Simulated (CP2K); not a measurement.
# NEXAFS of methyl isothiocyanate from linear-response TDDFT

Where do the core excitations of methyl isothiocyanate lie (C K edge), and which settings decide that?

Method: linear-response TDDFT with core-valence separation, all-electron GAPW, in CP2K 2026.2.

### 1. The structure

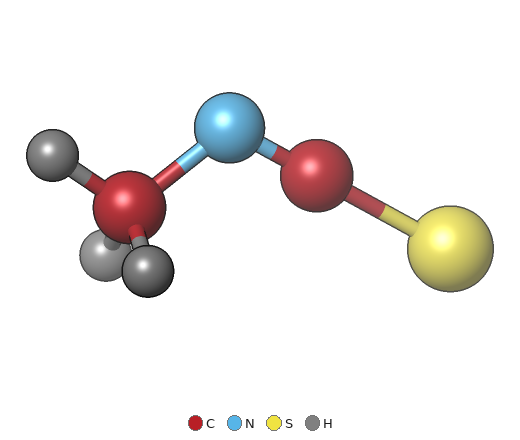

The starting structure, seen tilted (carbon red, nitrogen blue, sulfur yellow, hydrogen grey).

Bond lengths: C1–N2 1.464 Å, N2–C3 1.174 Å, C3–S4 1.798 Å, C1–H5 1.096 Å, C1–H6 1.095 Å, C1–H7 1.096 Å. Angles: C1–N2–C3 114.2°, N2–C1–H5 111.6°, N2–C1–H6 109.0°, N2–C1–H7 111.6°, H5–C1–H6 107.6°, H5–C1–H7 109.2°, H6–C1–H7 107.6°, N2–C3–S4 180.0°.

### 2. Geometry

The start structure is a rough guess, built from the bonding pattern.

run.inp

```
&GLOBAL
  PROJECT mol
  RUN_TYPE GEO_OPT
  PRINT_LEVEL LOW
  PREFERRED_DIAG_LIBRARY SCALAPACK
&END GLOBAL
&MOTION
  &GEO_OPT
    OPTIMIZER BFGS
    MAX_ITER 60
    MAX_FORCE 6.0E-4
    MAX_DR 6.0E-3
    RMS_DR 3.0E-3
  &END GEO_OPT
&END MOTION
&FORCE_EVAL
  &DFT
    BASIS_SET_FILE_NAME BASIS_MOLOPT_UZH
    POTENTIAL_FILE_NAME POTENTIAL_UZH
    CHARGE 0
    &MGRID
      CUTOFF 320
      REL_CUTOFF 40
    &END MGRID
    &SCF
      EPS_SCF 1.0E-6
      MAX_SCF 60
    &END SCF
    &XC
      &XC_FUNCTIONAL PBE
      &END XC_FUNCTIONAL
    &END XC
  &END DFT
  &SUBSYS
    &CELL
      ABC 12 12 12
      PERIODIC XYZ
    &END CELL
    &TOPOLOGY
      &CENTER_COORDINATES
      &END CENTER_COORDINATES
    &END TOPOLOGY
    &COORD
      C    -0.882200    0.014200    0.004200
      N     0.299100    0.877900    0.035400
      C     1.319000    0.297800    0.007000
      S     2.882300   -0.590000   -0.036500
      H    -0.922200   -0.581900   -0.915200
      H    -1.781200    0.638400    0.034000
      H    -0.914900   -0.656400    0.871100
    &END COORD
    &KIND C
      BASIS_SET TZV2P-MOLOPT-PBE-GTH-q4
      POTENTIAL GTH-PBE-q4
    &END KIND
    &KIND N
      BASIS_SET TZV2P-MOLOPT-PBE-GTH-q5
      POTENTIAL GTH-PBE-q5
    &END KIND
    &KIND S
      BASIS_SET TZV2P-MOLOPT-PBE-GTH-q6
      POTENTIAL GTH-PBE-q6
    &END KIND
    &KIND H
      BASIS_SET TZV2P-MOLOPT-PBE-GTH-q1
      POTENTIAL GTH-PBE-q1
    &END KIND
  &END SUBSYS
&END FORCE_EVAL
```

Started as:

```console
OMP_NUM_THREADS=2 cp2k.psmp -i run.inp -o run.out
```

Numbers of over 12 decimals in the logs are rounded to 6 here.

What it wrote:

```text
 [... set-up and first SCF ...]
    27 DIIS/Diag.  0.24E-06    0.9     0.00000017       -33.2506360296 -3.79E-11
  *** SCF run converged in    27 steps ***
  Electronic density on regular grids:        -22.0000000000        0.0000000000
  Core density on regular grids:               21.9999999983       -0.0000000017
  Total charge density on r-space grids:       -0.0000000017
  Total charge density g-space grids:          -0.0000000017
  Overlap energy of the core charge distribution:               5.47803e-06
[...]
Total charge density on r-space grids:       -0.0000000016
  Total charge density g-space grids:          -0.0000000016
  Overlap energy of the core charge distribution:               3.43654e-06
  Self energy of the core charge distribution:                -79.902789
  Core Hamiltonian energy:                                     22.455413
  Hartree energy:                                              33.417674
  Exchange-correlation energy:                                 -9.263216
  Total energy:                                               -33.292914
 ENERGY| Total FORCE_EVAL ( QS ) energy [hartree]            -33.292914
```

Run time: 3.4 min. Hardware: 2 threads of Arm Neoverse V2, shared host; peak memory 0.97 GiB; 5.8 min of CPU time.

The optimisation converged. Bond lengths (Å): C1–N2 1.427, N2–C3 1.201, C3–S4 1.584, C–H 1.097 to 1.100.

### 3. C K edge, PBEh(45%), aug-cc-pVDZ

One atom of each bonding pattern is excited: C1 (bonded to N and 3 H) and C3 (bonded to N and S).

run.inp

```
&GLOBAL
  PROJECT mol
  RUN_TYPE ENERGY
  PRINT_LEVEL LOW
  PREFERRED_DIAG_LIBRARY SCALAPACK
&END GLOBAL
&FORCE_EVAL
  &DFT
    BASIS_SET_FILE_NAME EMSL_BASIS_SETS
    POTENTIAL_FILE_NAME POTENTIAL
    AUTO_BASIS RI_XAS MEDIUM
    CHARGE 0
    &MGRID
      CUTOFF 300
      REL_CUTOFF 50
      NGRIDS 5
    &END MGRID
    &QS
      METHOD GAPW
    &END QS
    &POISSON
      PERIODIC NONE
      PSOLVER WAVELET
    &END POISSON
    &SCF
      SCF_GUESS ATOMIC
      EPS_SCF 1.0E-07
      MAX_SCF 60
    &END SCF
    &XC
      &XC_FUNCTIONAL
        &HYB_GGA_XC_PBEH
          _BETA 0.45
        &END HYB_GGA_XC_PBEH
      &END XC_FUNCTIONAL
      &HF
        FRACTION 0.45
        &MEMORY
          MAX_MEMORY 3000
        &END MEMORY
      &END HF
    &END XC
    &XAS_TDP
      &DONOR_STATES
        DEFINE_EXCITED BY_INDEX
        ATOM_LIST 1 3
        STATE_TYPES 1s 1s
        N_SEARCH 8
        LOCALIZE
      &END DONOR_STATES
      TAMM_DANCOFF T
      N_EXCITED 30
      GRID C 150 200
      &KERNEL
        RI_REGION 3
        &XC_FUNCTIONAL
          &HYB_GGA_XC_PBEH
            _BETA 0.45
          &END HYB_GGA_XC_PBEH
        &END XC_FUNCTIONAL
        &EXACT_EXCHANGE
          FRACTION 0.45
        &END EXACT_EXCHANGE
      &END KERNEL
    &END XAS_TDP
    &LOCALIZE
    &END LOCALIZE
  &END DFT
  &SUBSYS
    &CELL
      ABC 13 13 13
      PERIODIC NONE
    &END CELL
    &TOPOLOGY
      &CENTER_COORDINATES
      &END CENTER_COORDINATES
    &END TOPOLOGY
    &COORD
      C    -0.984924   -0.024201    0.004653
      N     0.375463    0.408215    0.015422
      C     1.544204    0.130458   -0.002544
      S     3.109377   -0.109808   -0.022142
      H    -1.201615   -0.589774   -0.913369
      H    -1.648932    0.847851    0.042748
      H    -1.193573   -0.662740    0.875233
    &END COORD
    &KIND C
      BASIS_SET aug-cc-pVDZ
      POTENTIAL ALL
    &END KIND
    &KIND N
      BASIS_SET aug-cc-pVDZ
      POTENTIAL ALL
    &END KIND
    &KIND S
      BASIS_SET aug-cc-pVDZ
      POTENTIAL ALL
    &END KIND
    &KIND H
      BASIS_SET aug-cc-pVDZ
      POTENTIAL ALL
    &END KIND
  &END SUBSYS
&END FORCE_EVAL
```

What it wrote:

```text
[banner, memory and clock lines left out]
 [... set-up lines ...]
 [... banner ...]
 TOTAL NUMBERS AND MAXIMUM NUMBERS
  Total number of            - Atomic kinds:                                   4
                             - Atoms:                                          7
                             - Shell sets:                                    47
                             - Shells:                                        53
                             - Primitive Cartesian functions:                 96
                             - Cartesian basis functions:                    131
                             - Spherical basis functions:                    123
  Maximum angular momentum of the orbital basis functions:                     2
 SCF PARAMETERS         Density guess:                                    ATOMIC
                        max_scf:                                              60
                        max_scf_history:                                       0
                        max_diis:                                              4
                        eps_scf:                                        1.00E-07
                        eps_scf_history:                                0.00E+00
                        eps_diis:                                       1.00E-01
                        eps_eigval:                                     1.00E-05
                        level_shift [a.u.]:                             0.000000
                        Mixing method:                           DIRECT_P_MIXING
                        No outer SCF
 Extrapolation method: initial_guess
 Number of electrons:                                                         38
 Number of occupied orbitals:                                                 19
 Number of molecular orbitals:                                                19
 Number of orbital functions:                                                123
 Number of independent orbital functions:                                    123
 SCF WAVEFUNCTION OPTIMIZATION
  Step     Update method      Time    Convergence         Total energy    Change
     1 P_Mix/Diag. 0.40E+00    7.0     0.51793496      -531.6112701423 -5.32E+02
     2 P_Mix/Diag. 0.40E+00    1.8     0.31760052      -531.1293620914  4.82E-01
     3 P_Mix/Diag. 0.40E+00    1.8     0.19362329      -530.9143905987  2.15E-01
     4 P_Mix/Diag. 0.40E+00    1.8     0.11761271      -530.8128567243  1.02E-01
     5 P_Mix/Diag. 0.40E+00    1.8     0.07143772      -530.7620857582  5.08E-02
     6 DIIS/Diag.  0.38E-02    1.8     0.04431375      -530.7353807759  2.67E-02
     7 DIIS/Diag.  0.12E-02    1.8     0.00142644      -530.7008933901  3.45E-02
     8 DIIS/Diag.  0.90E-03    1.8     0.00048389      -530.7008945602 -1.17E-06
     9 DIIS/Diag.  0.88E-03    1.8     0.00032248      -530.7008947475 -1.87E-07
    10 DIIS/Diag.  0.14E-03    1.8     0.00009716      -530.7008951722 -4.25E-07
    11 DIIS/Diag.  0.48E-04    1.8     0.00003458      -530.7008951971 -2.49E-08
    12 DIIS/Diag.  0.25E-04    1.9     0.00000904      -530.7008951992 -2.04E-09
    13 DIIS/Diag.  0.80E-05    1.9     0.00000468      -530.7008951994 -2.45E-10
    14 DIIS/Diag.  0.59E-05    1.9     0.00000427      -530.7008951994 -3.93E-11
    15 DIIS/Diag.  0.15E-05    2.0     0.00000079      -530.7008951995 -4.14E-11
    16 DIIS/Diag.  0.76E-06    1.9     0.00000042      -530.7008951995 -4.55E-13
    17 DIIS/Diag.  0.35E-06    1.9     0.00000013      -530.7008951995 -6.82E-13
    18 DIIS/Diag.  0.26E-06    1.9     0.00000008      -530.7008951995 -3.41E-13
  *** SCF run converged in    18 steps ***
  Electronic density on regular grids:        -25.4685345129       12.5314654871
  Core density on regular grids:               38.0000000000       -0.0000000000
  Hard and soft densities (Lebedev):         -130.0480086527     -117.5165429260
  Total Rho_soft + Rho1_hard - Rho1_soft      -38.0000002396
  Total charge density (r-space):              -0.0000002396
  Total Rho_soft + Rho0_soft (g-space):        -0.0000001039
  Overlap energy of the core charge distribution:               1.35314e-05
  Self energy of the core charge distribution:               -282.199984
  Core Hamiltonian energy:                                   -249.083572
  Hartree energy:                                              87.576741
  Exchange-correlation energy:                                 -7.273756
  Hartree-Fock Exchange energy:                               -19.349934
  GAPW| Exc from hard and soft atomic rho1:                   -17.625331
  GAPW| local Eh = 1 center integrals:                        -42.745073
  Total energy:                                              -530.700895
  !===========================================================================!
  !                              XAS TDP                                      !
  !    Starting TDDFPT driven X-rays absorption spectroscopy calculations     !
  !===========================================================================!
  # Create and initialize the XAS_TDP environment
 LOCALIZE| The spread relative to a set of orbitals is computed
 LOCALIZE| Orbitals to be localized: Those with index between          1 and        8
 LOCALIZE| Spread defined by the Berry phase operator
 LOCALIZE| Optimal unitary transformation generated by Jacobi algorithm
  XAS_TDP| Reference calculation: Restricted Closed-Shell Kohn-Sham
  XAS_TDP| Tamm-Dancoff Approximation (TDA): On
  XAS_TDP| Transition Dipole Representation: VELOCITY
  XAS_TDP| EPS_PGF_XAS: 1.0E-05 (= EPS_PGF_ORB)
  XAS_TDP| EPS_FILTER: 1.0E-10
  XAS_TDP| Radial Grid(s) Info: Kind,  na,  nr
                                   C, 150, 200
  XAS_TDP| RI Region's Radius:  3.00 Ang
  XAS_TDP| XC Kernel Functional(s) used for the kernel:
 [... set-up lines ...]
  XAS_TDP| Exact Exchange Kernel: Yes
  EXACT_EXCHANGE| Scale: 0.450
  EXACT_EXCHANGE| Potential : Coulomb
  EXACT_EXCHANGE| EPS_SCREENING: 1.0E-08
  XAS_TDP| Overlap matrix occupation:  1.00
  # Localizing core orbitals for better identification
    Spread Functional     sum_in -w_i ln(|z_in|^2)    sum_in w_i(1-|z_in|^2)
                          sum_in w_i(1-|z_in|^2)/n
    Initial Spread (Berry) :                 1.2831375794        1.2795406765
                                             0.1599425846
    Localization by iterative Jacobi rotation
    Localization  for spin   1 converged in   3544 iterations
    Spread Functional     sum_in -w_i ln(|z_in|^2)    sum_in w_i(1-|z_in|^2)
                          sum_in w_i(1-|z_in|^2)/n
    Total Spread (Berry) :                   1.0745710112        1.0725733845
                                             0.1340716731
  # Diagonalize localized MOs wrt the KS matrix in the subspace of each excited
    atom for better donor state identification.
  # Assign the relevant subset of the    8  lowest energy MOs to excited atoms
                    Associated    Associated        Distance to   MO spread (Ang^2)
  Spin  MO index    atom index     atom kind    MO center (Ang)   -w_i ln(|z_ij|^2)
     1         3             3             C          1.200E-04           2.755E-02
     1         4             1             C          1.063E-04           2.756E-02
  # Integrating the xc kernel on the atomic grids ...
      Excited atom, natoms in RI_REGION:
                 1                    6
                 3                    6
  # Computing the RI 3-center Coulomb integrals ...
  # Computing the RI 3-center Exchange integrals for batch    1(/   1) of 2 atoms of kind: C
  # Start of calculations for donor state of type 1s for atom   1 of kind C
    The following localized MO(s) have been associated with the donor state(s)
    based on the overlap with the components of a minimal STO basis:
                                             Spin   MO index     overlap(sum)
                                                1          4          0.99506
    The next best overlap for spin 1 is 0.00000 for MO with index    1
    Mulliken population analysis retricted to the associated MO(s) yields:
                                                  Spin  MO index     charge
                                                     1         4      0.995
    Calculations done:
    First singlet XAS excitation energy (eV):                284.601554
  # Start of calculations for donor state of type 1s for atom   3 of kind C
    The following localized MO(s) have been associated with the donor state(s)
    based on the overlap with the components of a minimal STO basis:
                                             Spin   MO index     overlap(sum)
                                                1          3          1.00044
    The next best overlap for spin 1 is 0.00000 for MO with index    1
    Mulliken population analysis retricted to the associated MO(s) yields:
                                                  Spin  MO index     charge
                                                     1         3      1.001
    Calculations done:
    First singlet XAS excitation energy (eV):                283.053094
  !===========================================================================!
  !     End of TDDFPT driven X-rays absorption spectroscopy calculations      !
  !===========================================================================!
 ENERGY| Total FORCE_EVAL ( QS ) energy [hartree]           -530.700895
```

Run time: 46 s. Hardware: 2 threads; peak memory 1.4 GiB; 75 s of CPU time.

123 basis functions. The leading line of an atom is its first one with 35 % of the strongest within 2.5 eV of its lowest line over the strength cut. The first lines with a strength over 0.0015, states within 0.01 eV together:

| atom | energy (eV) | states | strength, one atom |
| --- | --- | --- | --- |
| C1 (bonded to N and 3 H) | 284.60 | 1 | 0.0161 |
|  | 285.33 | 1 | 0.0160 |
|  | 285.44 | 1 | 0.0108 |
|  | 286.10 | 1 | 0.0261 |
|  | 286.53 | 1 | 0.0039 |
|  | 286.61 | 1 | 0.0140 |
|  | 287.75 | 1 | 0.0054 |
| C3 (bonded to N and S) | 283.05 | 1 | 0.0675 |
|  | 283.67 | 1 | 0.0666 |
|  | 287.94 | 1 | 0.0030 |
|  | 288.58 | 1 | 0.0074 |
|  | 290.78 | 1 | 0.0023 |
|  | 291.06 | 1 | 0.0034 |
|  | 291.94 | 1 | 0.0026 |

On this uncorrected scale the thresholds (GW2X ionisation energy less its shift, from the run below) lie at C1 287.8 and C3 289.3 eV; lines above them are discretised continuum.

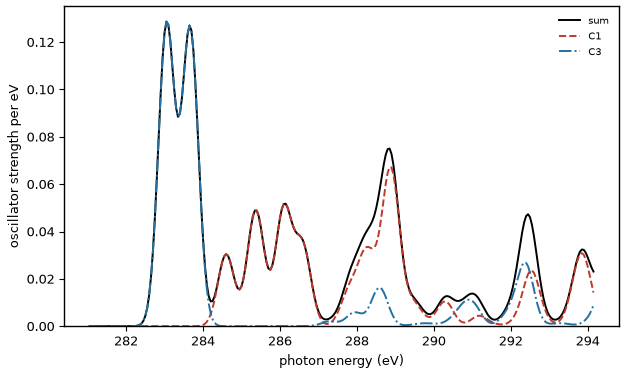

The C K spectrum of all atoms, Gaussian full width 0.5 eV.

### 4. GW2X correction, C K edge

Changed: GW2X switched on. The orbitals of the earlier run with this functional and basis are copied in, so most of the SCF is skipped.

Edit run.inp of step 3 so:

```diff
@@ -25,3 +25,3 @@
     &SCF
-      SCF_GUESS ATOMIC
+      SCF_GUESS RESTART
       EPS_SCF 1.0E-07
@@ -64,2 +64,4 @@
       &END KERNEL
+      &GW2X
+      &END GW2X
     &END XAS_TDP
```

What it wrote:

```text
 [... SCF ...]
 Total energy:                                              -530.700895
 [...]
  # Start of calculations for donor state of type 1s for atom   1 of kind C
    The following localized MO(s) have been associated with the donor state(s)
    based on the overlap with the components of a minimal STO basis:
                                             Spin   MO index     overlap(sum)
                                                1          4          0.99506
    The next best overlap for spin 1 is 0.00000 for MO with index    1
    Mulliken population analysis retricted to the associated MO(s) yields:
                                                  Spin  MO index     charge
                                                     1         4      0.995
    - GW2X correction for donor MO with spin  1 and MO index    4:
                             iteration                convergence (eV)
                                     1                       11.177991
                                     2                        1.467806
                                     3                        0.011443
                                     4                        0.000001
      Final GW2X shift for this donor MO (eV):   6.425039
    Calculations done:
    First singlet XAS excitation energy (eV):                291.026594
    Ionization potentials for XPS (GW2X):                    294.253302
  # Start of calculations for donor state of type 1s for atom   3 of kind C
    The following localized MO(s) have been associated with the donor state(s)
    based on the overlap with the components of a minimal STO basis:
                                             Spin   MO index     overlap(sum)
                                                1          3          1.00044
    The next best overlap for spin 1 is 0.00000 for MO with index    1
    Mulliken population analysis retricted to the associated MO(s) yields:
                                                  Spin  MO index     charge
                                                     1         3      1.001
    - GW2X correction for donor MO with spin  1 and MO index    3:
                             iteration                convergence (eV)
                                     1                       11.386287
                                     2                        2.142845
                                     3                        0.031018
                                     4                        0.000006
      Final GW2X shift for this donor MO (eV):   5.556014
    Calculations done:
    First singlet XAS excitation energy (eV):                288.609104
    Ionization potentials for XPS (GW2X):                    294.811083
  !===========================================================================!
  !     End of TDDFPT driven X-rays absorption spectroscopy calculations      !
  !===========================================================================!
 ENERGY| Total FORCE_EVAL ( QS ) energy [hartree]           -529.451727
```

It took 16 s on 2 threads; peak memory 1.4 GiB.

The closing ENERGY line (-529.452 Ha) differs from the SCF total energy (-530.701 Ha); it is printed after the GW2X step and isn't used here.

Against PBEh(45%) in aug-cc-pVDZ, the leading lines move by +6.43 eV (C1, to 291.03) and +5.56 eV (C3, to 288.61).

| atom | GW2X shift (eV) | core ionisation energy (eV) | leading line (eV) | term value (eV) |
| --- | --- | --- | --- | --- |
| C1 | 6.43 | 294.25 | 291.03 | 3.22 |
| C3 | 5.56 | 294.81 | 288.61 | 6.20 |

(Continued in part 2 of 2.)

[Banner, clock and machine lines of the logs are left out without a mark of their own.]

[Logs are printed without paths, hosts, clocks, repeated set-up lines and the standing remarks that a program may print on its own settings, such as how far it seeks lower states.]

[Hosts, paths, dates, database ids (printed as entryN), source tags and the programs' standing remarks are cut or masked in the printed files.]
